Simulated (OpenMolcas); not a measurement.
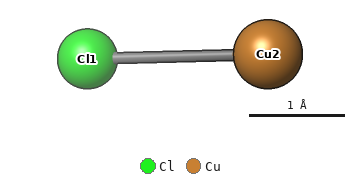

The structure as given in the input (ball-and-stick view, seen at a tilt; atoms are numbered from 1 in the order of the input). Sticks mark near contacts. Bond lengths as drawn: Cl–Cu 2.08 Å.

## Single-point calculation of CuCl

- system: CuCl
- method: HF/ANO-R0, RHF, sfX2C (OpenMolcas 26.06)

The geometry comes from this level: PBE0-D4/def2-TZVP.

The input
```
* ClCu Hartree-Fock

&gateway
 coord
 struct.xyz
 basis
 ANO-R0
 group
 NoSym

&seward

&scf
 prorbitals
 0

&localisation
 occupied
 freeze
 pipek-mezey

&localisation
 fileorb
 $Project.LocOrb
 virtual
 pipek-mezey
```

File struct.xyz
```
2

Cl     0.898300    -0.345200     0.446400
Cu    -0.868800     0.285000    -0.442400
```

Hardware: 1 thread of Intel Xeon @ 2.50GHz (Skylake/Cascade Lake), 160 GiB of memory available, shared host.

Command:
```bash
export MOLCAS_MEM=1860
pymolcas step1.inp > step1.log
```

What the program printed
```
--- Start Module: gateway ---

                                              &GATEWAY

                       available to each process: 1.9 GB of memory, 1 thread

++    Symmetry information:
      ---------------------

                    Character Table for C1

                             E
                    a        1  x, y, xy, Rz, z, xz, Ry, yz, Rx, I
--

++    Basis set information:
      ----------------------

      Basis set label: CL.ANO-R...3S2P.

      Electronic valence basis set:
      ------------------
      Associated Effective Charge  17.000000 au
      Associated Actual Charge     17.000000 au
      Nuclear Model: Finite nucleus - Gaussian distribution
        Gaussian exponent, Xi/bohr**(-2):  3.84638E+08

      Shell  nPrim  nBasis  Cartesian Spherical Contaminant
         s      17       3        X
         p      11       2        X

      Basis set label: CU.ANO-R...4S2P1D.

      Electronic valence basis set:
      ------------------
      Associated Effective Charge  29.000000 au
      Associated Actual Charge     29.000000 au
      Nuclear Model: Finite nucleus - Gaussian distribution
        Gaussian exponent, Xi/bohr**(-2):  2.76660E+08

      Shell  nPrim  nBasis  Cartesian Spherical Contaminant
         s      21       4        X
         p      13       2        X
         d       9       1                 X
--

++    Molecular structure info:
      -------------------------

                    ************************************************
                    **** Cartesian Coordinates / bohr, angstrom ****
                    ************************************************

     Center  Label                x              y              z                     x              y              z
        1      CL1              1.697541      -0.652333       0.843574              0.898300      -0.345200       0.446400
        2      CU2             -1.641794       0.538572      -0.836015             -0.868800       0.285000      -0.442400
--

            Nuclear Potential Energy            125.66707726 au

--- Stop Module: gateway /rc=_RC_ALL_IS_WELL_ ---

--- Start Module: seward ---

                                              &SEWARD

                       available to each process: 1.9 GB of memory, 1 thread

               SEWARD will generate:
                  Multipole Moment integrals up to order  2
                  Kinetic Energy integrals
                  Nuclear Attraction integrals (finite nuclei - Gaussian type)
                  One-Electron Hamiltonian integrals
                  Velocity integrals
                  Relativistic X2C integrals
                  Orbital angular momentum around ( -0.4490   0.1132  -0.2361 )
                  Velocity quadrupole around ( -0.4490   0.1132  -0.2361 )
                  Atomic mean-field integrals
                  Two-Electron Repulsion integrals

                   Integrals are discarded if absolute value <: 1.00E-14
                   Integral cutoff threshold is set to       <: 1.00E-16

            Nuclear Potential Energy            125.66707726 au

      Basis set specifications :
      Symmetry species         a
      Basis functions           24

--- Stop Module: seward /rc=_RC_ALL_IS_WELL_ ---
--- Module seward spent 2 seconds ---

--- Start Module: scf ---

                                                &SCF

                       available to each process: 1.9 GB of memory, 1 thread

++    Input section:
      --------------

      Header of the integral files:

      Cartesian coordinates in angstrom:
      -----------------------------------------------------
      No.  Label        X            Y            Z
      -----------------------------------------------------
       1   CL1        0.89830000  -0.34520000   0.44640000
       2   CU2       -0.86880000   0.28500000  -0.44240000
      -----------------------------------------------------
      Nuclear repulsion energy =  125.66707726
--

++    Orbital specifications:
      -----------------------

      Symmetry species               1
                                     a
      Frozen orbitals                0
      Occupied orbitals             23
      Secondary orbitals             1
      Deleted orbitals               0
      Total number of orbitals      24
      Number of basis functions     24
--

      Molecular charge                           0.000

++    Optimization specifications:
      ----------------------------

      SCF Algorithm: Conventional
      Minimized density differences are used
      Number of density matrices in core                 5
      Maximum number of NDDO SCF iterations            400
      Maximum number of HF SCF iterations              400
      Threshold for SCF energy change             1.00E-09
      Threshold for density matrix                1.00E-04
      Threshold for Fock matrix                   1.50E-04
      Threshold for linear dependence             1.00E-09
      Threshold at which DIIS is turned on        1.50E-01
      Maximum depth in the DIIS procedure                5
      Maximum depth in the BFGS Hessian update          30
      Threshold at which QNR/C2DIIS is turned on  7.50E-02
      Threshold for Norm(delta) (QNR/C2DIIS)      1.00E-03
      All orbitals punched on: SCFORB
--

      Input vectors read from INPORB
      Orbital file label: *Guess orbitals

++ Convergence information
                                   SCF        iterations: Energy and convergence statistics

Iter     Tot. SCF        One-elec.       Two-elec.     Energy      Max Dij or  Max Fij      DNorm      TNorm      AccCon     Time
         Energy          Energy          Energy        Change      Delta Norm                                                in Sec.

 The total and one-electron energies are shifted by a value of      2000. a.u.

   1  -114.006623950 -1208.116795549   968.443094338   0.00E+00    2.89E-01*   4.83E-02*    9.60E+00   2.25E+02   None         0.
   2  -114.035610508 -1206.619013459   966.916325690  -2.90E-02*   1.39E-01*   2.75E-02*    7.14E-01   2.25E+02   EDIIS        0.
   3  -114.045205780 -1205.183990098   965.471707056  -9.60E-03*   3.49E-02*   4.10E-02*    1.72E-01   2.25E+02   c2DIIS       0.
   4  -114.049725107 -1202.411218831   962.694416463  -4.52E-03*   9.21E-03*   4.60E-03*    5.28E-02   2.25E+02   QNRc2DIIS    0.
   5  -114.049850657 -1202.649365784   962.932437866  -1.26E-04*   5.97E-03*   1.38E-03*    1.15E-02   2.25E+02   QNRc2DIIS    0.
   6  -114.049874705 -1202.807484141   963.090532175  -2.40E-05*   1.40E-03*   3.64E-04*    1.20E-03   2.25E+02   QNRc2DIIS    0.
   7  -114.049875771 -1202.833713344   963.116760311  -1.07E-06*   4.26E-05    1.12E-05     1.29E-04   2.25E+02   QNRc2DIIS    0.
   8  -114.049875772 -1202.832601361   963.115648327  -9.45E-10    2.14E-06    4.04E-07     7.31E-06   2.25E+02   QNRc2DIIS    0.

       Convergence after   8 Iterations
--

 *****************************************************************************************************************************
 *                                             SCF/KS-DFT Program, Final results                                             *
 *                                                       Final Results                                                       *
 *****************************************************************************************************************************

::    Total SCF energy                              -2114.0498757724
      One-electron energy                           -3202.8326013606
      Two-electron energy                             963.1156483271
      Nuclear repulsion energy                        125.6670772612
      Kinetic energy (interpolated)                  2209.0869690513
      Virial theorem                                    0.9569790168
      Total spin, S(S+1)                                0.0000000000
      Total spin, S                                     0.0000000000
      Max non-diagonal density matrix element           0.0000029956
      Max non-diagonal Fock matrix element              0.0000003952

      No orbitals printed

++    Molecular charges:
      ------------------

      Mulliken charges per centre
      ---------------------------

                CL1     CU2
      Total   17.4909 28.5091

      N-E     -0.4909  0.4909

      Total electronic charge=   46.000000

      Total            charge=   -0.000000
--

++    Static properties:
      ------------------

      LoProp Charges per center

                   CL1      CU2
      Nuclear     17.0000  29.0000
      Electronic -17.4445 -28.5555

      Total       -0.4445   0.4445
--

++    Natural Bond Order analysis
      ---------------------------
      Based on LoProp computed density
      -------------------------------------------------------------------------------------
      Atom A       Atom B       Bond Order
      -------------------------------------------------------------------------------------
      NBO located      1.014 non-bonded electrons on atom CL1
      NBO located      0.999 non-bonded electrons on atom CL1
      NBO located      1.000 non-bonded electrons on atom CL1
      NBO located      1.000 non-bonded electrons on atom CL1
      NBO located      1.000 non-bonded electrons on atom CL1
      NBO located      1.000 non-bonded electrons on atom CL1
      NBO located      1.007 non-bonded electrons on atom CU2
      NBO located      1.005 non-bonded electrons on atom CU2
      NBO located      0.996 non-bonded electrons on atom CU2
      NBO located      0.998 non-bonded electrons on atom CU2
      NBO located      0.999 non-bonded electrons on atom CU2
      NBO located      1.000 non-bonded electrons on atom CU2
      NBO located      1.000 non-bonded electrons on atom CU2
      NBO located      1.000 non-bonded electrons on atom CU2
      NBO located      1.000 non-bonded electrons on atom CU2
      NBO located      1.000 non-bonded electrons on atom CU2
      NBO located      1.000 non-bonded electrons on atom CU2
      The remaining    6.124 electrons are to be considered as diffuse
--

++    Molecular properties:
      ---------------------

      Charge (e):
                      =   -0.0000
      Dipole Moment (debye):
      Origin of the operator (angstrom)=   -0.2376    0.0599   -0.1249
                   X= -4.6346E+00               Y=  1.6528E+00               Z= -2.3311E+00           Total=  5.4447E+00
      Quadrupole Moment (debye*angstrom):
      Origin of the operator (angstrom)=   -0.2376    0.0599   -0.1249
                  XX= -2.4085E+01              XY=  9.1668E-02              XZ= -1.2928E-01              YY= -2.3861E+01
                  YZ=  4.6106E-02              ZZ= -2.3893E+01
      In traceless form (debye*angstrom)
                  XX= -2.0818E-01              XY=  1.3750E-01              XZ= -1.9392E-01              YY=  1.2834E-01
                  YZ=  6.9159E-02              ZZ=  7.9840E-02
--

--- Stop Module: scf /rc=_RC_ALL_IS_WELL_ ---

--- Start Module: localisation ---

                                           &LOCALISATION

                       available to each process: 1.9 GB of memory, 1 thread

 Header from vector file:

* SCF orbitals

 Pipek-Mezey localisation
 Convergence threshold:   1.0000E-06 (functional)
 Convergence threshold:   1.0000E-02 (gradient)
 Screening threshold  :   1.0000E-10 (orbital rotations)
 Frozen orbitals      :     11
 Orbitals to localise :     12

 CPU  time for localisation procedure:      0.00 seconds

++    Molecular orbitals:
      -------------------

      Title: Final localised MO's

      Molecular orbitals for symmetry species 1: a

      Basis set list:
        1 CL1    1s                  9 CL1    3pz                17 CU2    3py
        2 CL1    2s                 10 CU2    1s                 18 CU2    2pz
        3 CL1    3s                 11 CU2    2s                 19 CU2    3pz
        4 CL1    2px                12 CU2    3s                 20 CU2    3d2-
        5 CL1    3px                13 CU2    4s                 21 CU2    3d1-
        6 CL1    2py                14 CU2    2px                22 CU2    3d0
        7 CL1    3py                15 CU2    3px                23 CU2    3d1+
        8 CL1    2pz                16 CU2    2py                24 CU2    3d2+

  Index Energy  Occupation Coefficients ...

    1 -332.2900    2.0000         10 CU2    1s     ( 1.000),

    2 -104.8700    2.0000          1 CL1    1s     ( 0.999),

    3  -41.4880    2.0000         11 CU2    2s     ( 1.000),

    4  -35.6280    2.0000         16 CU2    2py    ( 0.936),

    5  -35.6280    2.0000         14 CU2    2px    (-0.492),    18 CU2    2pz    ( 0.852),

    6  -35.6270    2.0000         14 CU2    2px    ( 0.851),    18 CU2    2pz    ( 0.428),

    7  -10.3410    2.0000          2 CL1    2s     ( 0.999),

    8   -7.7388    2.0000          4 CL1    2px    ( 0.851),     8 CL1    2pz    ( 0.428),

    9   -7.7350    2.0000          6 CL1    2py    ( 0.940),

   10   -7.7350    2.0000          8 CL1    2pz    ( 0.904),

   11   -5.0984    2.0000         12 CU2    3s     ( 1.000),

   12    0.0000    2.0000         15 CU2    3px    (-0.700),    19 CU2    3pz    (-0.352),

   13    0.0000    2.0000         17 CU2    3py    (-0.923),

   14    0.0000    2.0000         15 CU2    3px    ( 0.453),    19 CU2    3pz    (-0.856),

   15    0.0000    2.0000          3 CL1    3s     (-0.979),

   16    0.0000    2.0000         20 CU2    3d2-   (-0.621),    21 CU2    3d1-   (-0.425),    24 CU2    3d2+   (-0.602),

   17    0.0000    2.0000         20 CU2    3d2-   ( 0.365),    22 CU2    3d0    ( 0.639),    23 CU2    3d1+   ( 0.596),

   18    0.0000    2.0000         20 CU2    3d2-   ( 0.498),    21 CU2    3d1-   (-0.603),    22 CU2    3d0    (-0.574),

   19    0.0000    2.0000         21 CU2    3d1-   ( 0.615),    22 CU2    3d0    (-0.413),    23 CU2    3d1+   ( 0.459),    24 CU2    3d2+   (-0.488),

   20    0.0000    2.0000         13 CU2    4s     ( 0.325),    15 CU2    3px    (-0.486),    19 CU2    3pz    (-0.245),    20 CU2    3d2-   ( 0.338),
                                  23 CU2    3d1+   (-0.476),    24 CU2    3d2+   (-0.413),

   21    0.0000    2.0000          5 CL1    3px    ( 0.661),     9 CL1    3pz    ( 0.333),    13 CU2    4s     (-0.367),

   22    0.0000    2.0000          7 CL1    3py    (-0.696),     9 CL1    3pz    (-0.711),

   23    0.0000    2.0000          5 CL1    3px    (-0.514),     7 CL1    3py    (-0.652),     9 CL1    3pz    ( 0.560),

   24    0.1089    0.0000          5 CL1    3px    ( 0.554),    13 CU2    4s     ( 0.945),

--

--- Stop Module: localisation /rc=_RC_ALL_IS_WELL_ ---

--- Start Module: localisation ---

                                           &LOCALISATION

                       available to each process: 1.9 GB of memory, 1 thread

 Header from vector file:

*Localised orbitals

 Pipek-Mezey localisation
 Convergence threshold:   1.0000E-06 (functional)
 Convergence threshold:   1.0000E-02 (gradient)
 Screening threshold  :   1.0000E-10 (orbital rotations)
 Frozen orbitals      :     23
 Orbitals to localise :      1

 CPU  time for localisation procedure:      0.00 seconds

++    Molecular orbitals:
      -------------------

      Title: Final localised MO's

      Molecular orbitals for symmetry species 1: a

      Basis set list:
        1 CL1    1s                  9 CL1    3pz                17 CU2    3py
        2 CL1    2s                 10 CU2    1s                 18 CU2    2pz
        3 CL1    3s                 11 CU2    2s                 19 CU2    3pz
        4 CL1    2px                12 CU2    3s                 20 CU2    3d2-
        5 CL1    3px                13 CU2    4s                 21 CU2    3d1-
        6 CL1    2py                14 CU2    2px                22 CU2    3d0
        7 CL1    3py                15 CU2    3px                23 CU2    3d1+
        8 CL1    2pz                16 CU2    2py                24 CU2    3d2+

  Index Energy  Occupation Coefficients ...

    1 -332.2900    2.0000         10 CU2    1s     ( 1.000),

    2 -104.8700    2.0000          1 CL1    1s     ( 0.999),

    3  -41.4880    2.0000         11 CU2    2s     ( 1.000),

    4  -35.6280    2.0000         16 CU2    2py    ( 0.936),

    5  -35.6280    2.0000         14 CU2    2px    (-0.492),    18 CU2    2pz    ( 0.852),

    6  -35.6270    2.0000         14 CU2    2px    ( 0.851),    18 CU2    2pz    ( 0.428),

    7  -10.3410    2.0000          2 CL1    2s     ( 0.999),

    8   -7.7388    2.0000          4 CL1    2px    ( 0.851),     8 CL1    2pz    ( 0.428),

    9   -7.7350    2.0000          6 CL1    2py    ( 0.940),

   10   -7.7350    2.0000          8 CL1    2pz    ( 0.904),

   11   -5.0984    2.0000         12 CU2    3s     ( 1.000),

   12    0.0000    2.0000         15 CU2    3px    (-0.700),    19 CU2    3pz    (-0.352),

   13    0.0000    2.0000         17 CU2    3py    (-0.923),

   14    0.0000    2.0000         15 CU2    3px    ( 0.453),    19 CU2    3pz    (-0.856),

   15    0.0000    2.0000          3 CL1    3s     (-0.979),

   16    0.0000    2.0000         20 CU2    3d2-   (-0.621),    21 CU2    3d1-   (-0.425),    24 CU2    3d2+   (-0.602),

   17    0.0000    2.0000         20 CU2    3d2-   ( 0.365),    22 CU2    3d0    ( 0.639),    23 CU2    3d1+   ( 0.596),

   18    0.0000    2.0000         20 CU2    3d2-   ( 0.498),    21 CU2    3d1-   (-0.603),    22 CU2    3d0    (-0.574),

   19    0.0000    2.0000         21 CU2    3d1-   ( 0.615),    22 CU2    3d0    (-0.413),    23 CU2    3d1+   ( 0.459),    24 CU2    3d2+   (-0.488),

   20    0.0000    2.0000         13 CU2    4s     ( 0.325),    15 CU2    3px    (-0.486),    19 CU2    3pz    (-0.245),    20 CU2    3d2-   ( 0.338),
                                  23 CU2    3d1+   (-0.476),    24 CU2    3d2+   (-0.413),

   21    0.0000    2.0000          5 CL1    3px    ( 0.661),     9 CL1    3pz    ( 0.333),    13 CU2    4s     (-0.367),

   22    0.0000    2.0000          7 CL1    3py    (-0.696),     9 CL1    3pz    (-0.711),

   23    0.0000    2.0000          5 CL1    3px    (-0.514),     7 CL1    3py    (-0.652),     9 CL1    3pz    ( 0.560),

   24    0.0000    0.0000          5 CL1    3px    ( 0.554),    13 CU2    4s     ( 0.945),

--

--- Stop Module: localisation /rc=_RC_ALL_IS_WELL_ ---

.##################.
.# Happy landing! #.
.##################.

    Timing: Wall=3.32 User=2.69 System=0.54
```

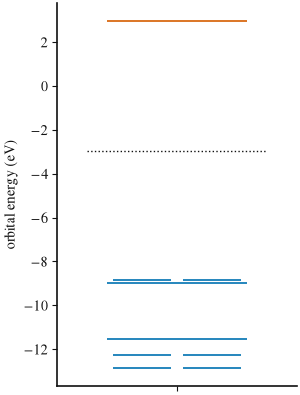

Orbital energies near the frontier; the dotted line parts filled from empty levels, and levels within 0.02 eV of each other stand side by side. Highest filled −8.86 eV, lowest empty 2.96 eV, 11.82 eV apart.

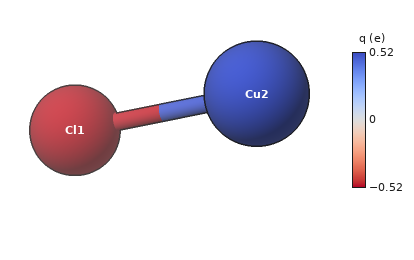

Mulliken charges, as the colour of each atom (ball-and-stick view, seen at a tilt; atoms are numbered from 1 in the order of the input). By element: Cl −0.49 and Cu +0.49 e.

Key numbers

```csv
quantity,value
outcome,converged
total energy,−2114.049876 hartree
basis functions,24
HOMO,−8.86 eV
LUMO,2.96 eV
dipole moment,5.44 debye
wall time,3.6 s
peak memory,0.38 GiB
```
